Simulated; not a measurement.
# Run report: MoS$_{2}$, single-point calculation

MoS$_{2}$ (slab, 3 atoms in the cell), computed with DFT PBE+D3(BJ), scalar-relativistic, plane waves, PAW, PAW set soft_1, no spin polarisation.

Figures and captions count atoms from 1; the log counts them from 0 in places.

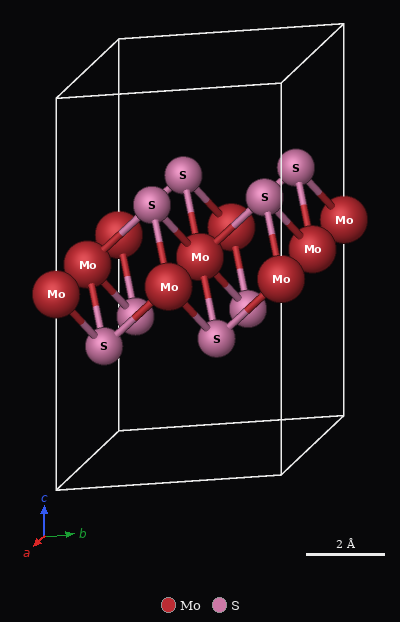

Figure 1. The structure as given in the input (ball-and-stick view of the 2 × 2 repeat of the cell, with the vacuum cut short, seen slightly off an axis). An atom can appear more than once, as a periodic image.

Summary:

| quantity | value |
| --- | --- |
| outcome | converged |
| electrons treated | 26 |
| free energy | −6762.7740 eV |
| work function, top face | 5.21 eV |
| work function, bottom face | 5.21 eV |
| Fermi energy | −5.211 eV |
| gap on the k-point mesh | none (metallic) |
| work function (upper face) | 5.21 eV |
| largest force (length of the vector) | 0.569 eV/Å |
| hardware | 2 threads of Arm Neoverse V1, 24 GiB of memory available, shared host |
| wall time | 5.9 s (CPU time 12 s) |
| peak memory | 0.48 GiB |

The input:
```yaml
crystal:
  lattice:
    - [2.978, 0.0, 0.0]
    - [-1.489, 2.5790236525, 0.0]
    - [0.0, 0.0, 32.0]
  atoms:
    - { symbol: Mo, position: [0.0, 0.0, 0.5] }
    - { symbol: S, position: [0.3333333333, 0.6666666667, 0.5535625] }
    - { symbol: S, position: [0.6666666667, 0.3333333333, 0.4464375] }
  periodic: [true, true, false]
basis:
  ecutwfc: 420
kpoints:
  mp_grid: { grid: [15, 15, 1] }
hamiltonian:
  xc: pbe
  pseudopotentials: { kind: paw, paw: { folder: soft_1 } }
  dispersion: d3bj
scf:
  occupations: { method: gaussian, width: 0.1 }
output:
  forces: true
  stress: true
  eigenvalues: true
  write_density: true
  write_potential: true
  elf: true
  volumetric_format: npy
```

Launched with:
```bash
dft run input.yaml --threads 2 --pin off --max-ram 6144MiB --backend cpu --events-out ev --progress --plain --runs-dir out
```

The program's output:
```
Engine: dft, aarch64-unknown-linux-gnu
Pseudopotentials: kind: paw
Pseudopotential: Mo, paw, valence charge 14, recommended cutoff 420 eV (normal), [file]
Pseudopotential: S, paw, valence charge 6, recommended cutoff 420 eV (normal), [file]
Functional definition: PBE
  parameter kappa = 0.804
  parameter beta = 0.06672455060314922
  exchange = pbe_x(kappa = kappa, mu = beta*pi^2/3)
  correlation = pbe_c(beta = beta)
Crystal: 3 atoms, lattice volume = 245.771 Å³
Basis set: ecut = 420 eV, 4691 PW (Γ), exchange–correlation on 40×40×432 points (8 copies of the dense FFT grid, shifted against one another)
Bands: 17, of which v1, the nominal top of the filled ones, is band 13 counted from 1 (12 counted from 0)
Symmetry: 12 space group operations
Space group: P-3m1 (ITA 164), of the structure as read, at distance tolerance 6.3e-5 Å
k-points: 27 of 225
Non-local potential: Mo, projectors of the file, l = 0: 3, l = 1: 2, l = 2: 2, l = 3: 1
Non-local potential: S, projectors of the file, l = 0: 2, l = 1: 2, l = 2: 1
PAW form: soft (Blöchl's): semilocal exchange-correlation on the pseudo side does not see the compensation charge
PAW one-centre angular grid: Mo, 590 points (default); XC on 64 Gauss nodes
PAW one-centre angular grid: S, 110 points (default); XC on 64 Gauss nodes
Initial density: superposition of atomic densities (neutral atoms: chi_scale 0, normalization atom)
Initial wavefunctions: pseudopotential atomic-orbital guess
Functional: x = pbe(κ = 0.804, μ = 0.2195149727645171), c = pbe(β = 0.06672455060314922)
SCF iter   1: F=—  HF=-6764.046359 eV  |F-HF|=—  |Δ(HF+E_count)|=         —  Δρ=3.89e-2  dr2=5.91e0  ethr=3.10e-3  ⟨swp⟩=17.1  Hψ=5296  notcnv=0
preconditioner: auto → LDOS  [insulator: Δε(μ)=0.127 eV  Ē_g=8.825 eV  σ=0.100 eV  W_gap=0.62  n_scr=18 (ndim 8)  ℏωp=10.0 eV  f_vac=0.764  D(μ)=1.04/eV (n_scr^D=8)  ε∞_Penn≈2.3  β→1.0]
SCF iter   2: F=—  HF=-6763.906069 eV  |F-HF|=—  |Δ(HF+E_count)|=   1.40e-1  Δρ=4.05e-2  dr2=6.20e0  ethr=3.10e-3  ⟨swp⟩=5.1  Hψ=1799  notcnv=0
SCF iter   3: F=—  HF=-6762.781572 eV  |F-HF|=—  |Δ(HF+E_count)|=    1.12e0  Δρ=4.28e-3  dr2=9.16e-2  ethr=3.10e-3  ⟨swp⟩=4.3  Hψ=1456  notcnv=0
SCF iter   4: F=—  HF=-6762.777866 eV  |F-HF|=—  |Δ(HF+E_count)|=   3.71e-3  Δρ=1.43e-3  dr2=2.51e-2  ethr=3.52e-4  ⟨swp⟩=3.4  Hψ=1125  notcnv=0
SCF iter   5: F=—  HF=-6762.774148 eV  |F-HF|=—  |Δ(HF+E_count)|=   3.72e-3  Δρ=5.60e-4  dr2=2.37e-3  ethr=9.67e-5  ⟨swp⟩=3.1  Hψ=859  notcnv=0
SCF iter   6: F=—  HF=-6762.773895 eV  |F-HF|=—  |Δ(HF+E_count)|=   2.54e-4  Δρ=1.18e-4  dr2=7.93e-5  ethr=9.11e-6  ⟨swp⟩=3.3  Hψ=862  notcnv=0
SCF iter   7: F=—  HF=-6762.773979 eV  |F-HF|=—  |Δ(HF+E_count)|=   8.48e-5  Δρ=4.10e-5  dr2=6.74e-6  ethr=3.05e-7  ⟨swp⟩=3.7  Hψ=1081  notcnv=0
SCF iter   8: F=—  HF=-6762.773978 eV  |F-HF|=—  |Δ(HF+E_count)|=   1.20e-6  Δρ=1.05e-5  dr2=4.91e-7  ethr=2.59e-8  ⟨swp⟩=3.8  Hψ=1004  notcnv=0
SCF iter   9: F=-6762.773978 eV  HF=-6762.773978 eV  |F-HF|=6.89e-8  |Δ(HF+E_count)|=   5.87e-9  Δρ=5.39e-6  dr2=8.78e-8  ethr=3.85e-10  ⟨swp⟩=23.4  Hψ=6129  notcnv=0
SCF 1 converged in 9 iterations: F = -6762.773978 eV  dr2 = 8.78e-8
  greatest PAW one-centre occupation: 0.999 electrons in one spin orbital (limit 2), on the Mo atom at site 0 (counted from 0), in its partial waves of l = 0
SCF converged after 9 iterations
Free energy (F): -6762.773978 eV
Harris-Foulkes:  -6762.773978 eV  (|F-HF|=6.89e-8)
Internal energy: -6762.770362 eV  (E = F + TS)
E sigma→0 (E₀):  -6762.772170 eV
Entropy (-TS):   -0.003616 eV (-1.205 meV/atom)
Fermi energy:    -5.210654 eV
--- Per-component energies (eV) ---
  E_band       = -573.134867
  E_kinetic    = 636.610385
  E_local      = -53285.795830  (includes V_loc(G=0)·N_el)
  E_nonlocal   = 217.486515
  E_hartree    = 26211.986345
  E_xc         = -354.975808
  E_vxc        = -386.481346  (∫ρ·V_xc dr)
  E_paw        = -4428.863564  (= ΣΔE_a)
  E_vpaw       = -178.890527  (= ΣTr[D̂ρ^β])
  E_aug_tail   = 0.000049  (compensation charges beyond the density's cutoff)
  E_ewald      = 24241.826389
  E_disp       = -1.044843  (pairwise vdW)
  E_smearing   = -0.003616  (= −TS)
  E_closure    = 0.000000  (closes the sum)
  Σ components = -6762.773978   (vs F -6762.773978, Δ=0.00e0)
--- Forces (eV/Å), atoms counted from 1 ---
  atom   1  Mo    -0.00000000    -0.00000000     0.00000000
  atom   2  S     -0.00000000     0.00000000    -0.56922324
  atom   3  S      0.00000000    -0.00000000     0.56922324
  max |Σ_I F_I| component: 9.25e-18 eV/Å
--- 2D stress c σ (N/m, compression-positive) ---
        6.262393       0.000000       0.000000
        0.000000       6.262393       0.000000
        0.000000       0.000000       0.000000
  P = ½ c Tr σ = 6.2624 N/m
--- Band table (eV; the first three rows and the last of 27) ---
  k-point 0: bands = ["-66.6062", "-40.7878", "-40.3820", "-40.3820", "-20.3658", "-19.3866", "-11.7816", "-8.6395", "-7.9810", "-7.9810", "-6.9711", "-5.4454", "-5.4454", "-4.2243", "-4.2243", "-1.5666", "-1.5666"]
  k-point 1: bands = ["-66.6026", "-40.7819", "-40.4123", "-40.3888", "-20.2810", "-19.3417", "-11.6672", "-8.9554", "-7.9205", "-7.8037", "-6.9511", "-5.7521", "-5.6642", "-4.3223", "-4.0684", "-1.8477", "-1.6062"]
  k-point 2: bands = ["-66.5923", "-40.7654", "-40.4975", "-40.4081", "-20.0327", "-19.2104", "-11.3436", "-9.4886", "-7.7827", "-7.7237", "-7.0419", "-6.4041", "-6.0454", "-4.5140", "-3.8521", "-2.3524", "-1.6649"]
  k-point 26: bands = ["-66.5104", "-40.8526", "-40.8526", "-40.6337", "-17.5028", "-17.5028", "-10.8938", "-10.8938", "-10.8273", "-9.2150", "-8.9276", "-8.9276", "-4.8498", "-4.8498", "-3.2573", "-1.5886", "-1.5886"]
```

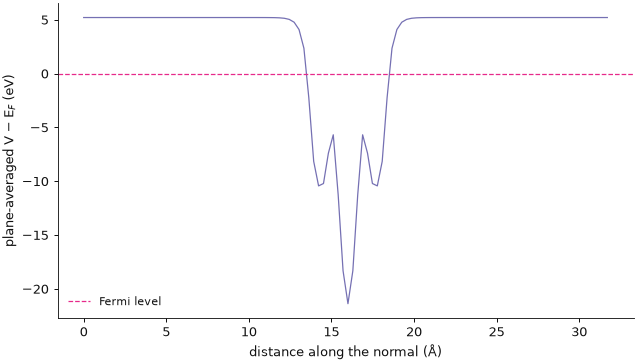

Figure 2. Plane average of the electrostatic potential energy of an electron across the cell, from the Fermi level. The vacuum level lies 5.21 eV above the Fermi level.

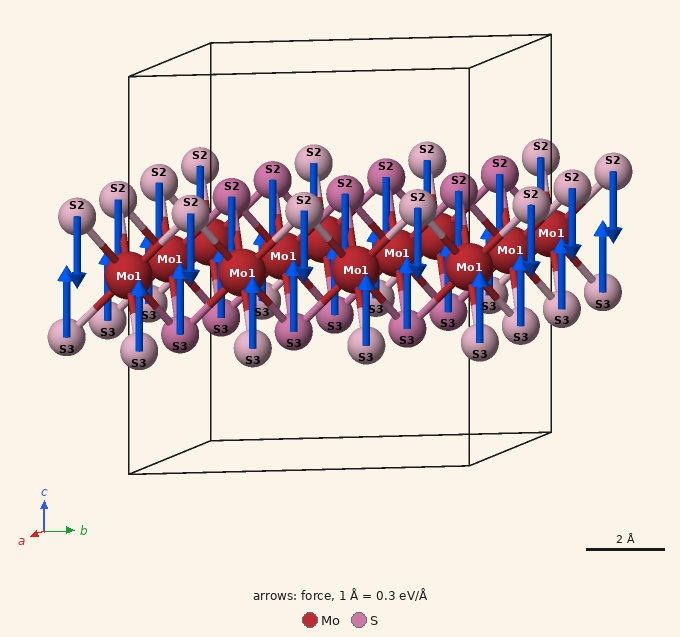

Figure 3. Forces on the atoms as blue arrows (ball-and-stick view of the 2 × 3 repeat of the cell, with the vacuum cut short, seen slightly off an axis; neighbours outside the cell are drawn fainter; atoms are numbered from 1 in the order of the input). The largest act on S2, S3 (0.57 eV/Å). The geometry is not a stationary point of this energy.

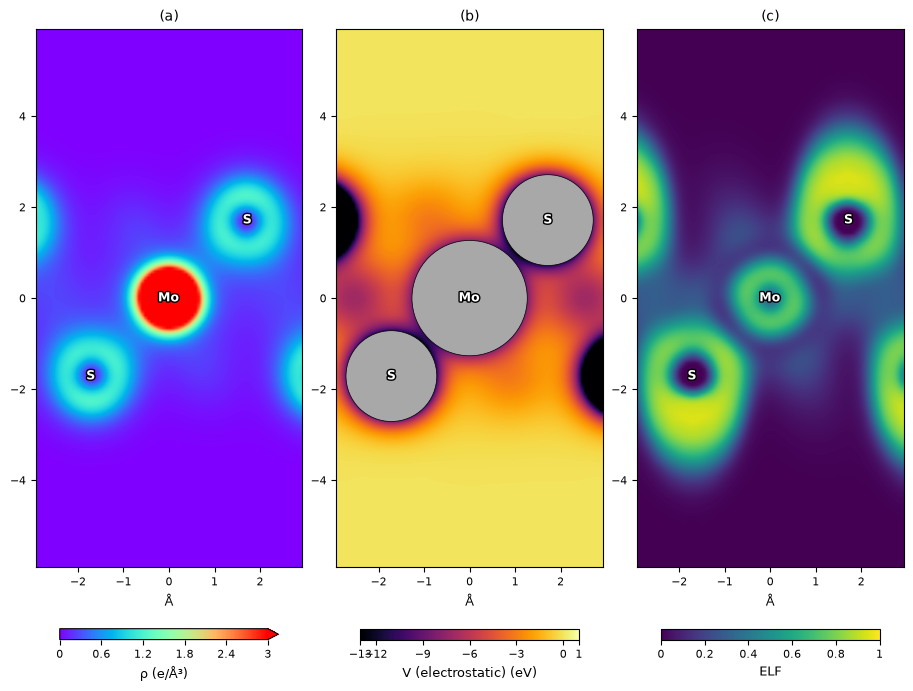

Figure 4. (a) valence charge density (pseudo); (b) electrostatic potential (local pseudopotential plus Hartree) felt by an electron; (c) electron localisation function on the (110) plane of the calculation cell, a cut from vacuum to vacuum. Grey discs, where drawn, cover atomic cores. The section cuts through Mo and S sites. Mo–S (2.43 Å): the density is about 0.56 e/Å³ at the midpoint; the ELF is about 0.40 at the midpoint. The density dies away to nearly zero in the vacuum. The strong features right at Mo lie inside the PAW spheres (semicore, d or f shells) and say nothing about bonding. Core electrons are frozen (PAW), so the fields are smoothed inside the atomic spheres.

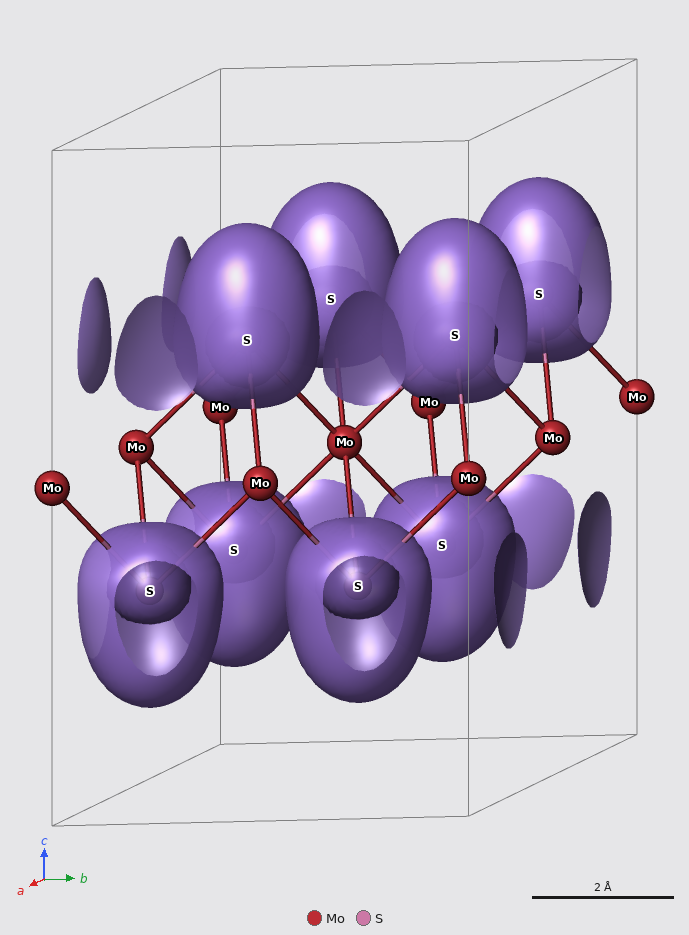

Figure 5. Isosurface of the electron localisation function at 0.7 (purple), seen slightly off an axis. Core shells and regions of very low density are left out. Sticks mark near contacts. Profiles from the grid: Mo–S (2.43 Å): the ELF is about 0.40 at the midpoint.

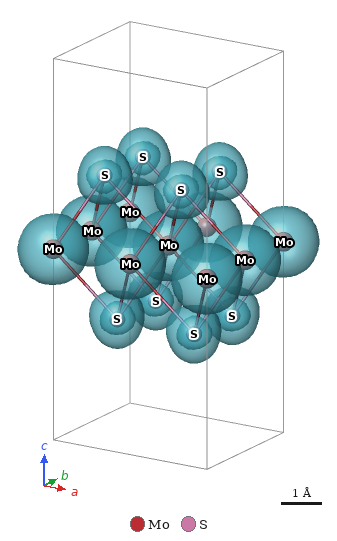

Figure 6. Isosurface of the valence pseudo-density at 1 e/Å³ (cyan), seen slightly off an axis. Sticks mark near contacts. At this value the density breaks into separate islands; it holds about 45 % of the electrons treated as valence (semicore included). It is pinched off along the Mo–S (2.43 Å) contacts. On the grid the lowest density along these lines, outside the cores, is 0.55 e/Å³ (Mo–S, 2.43 Å).
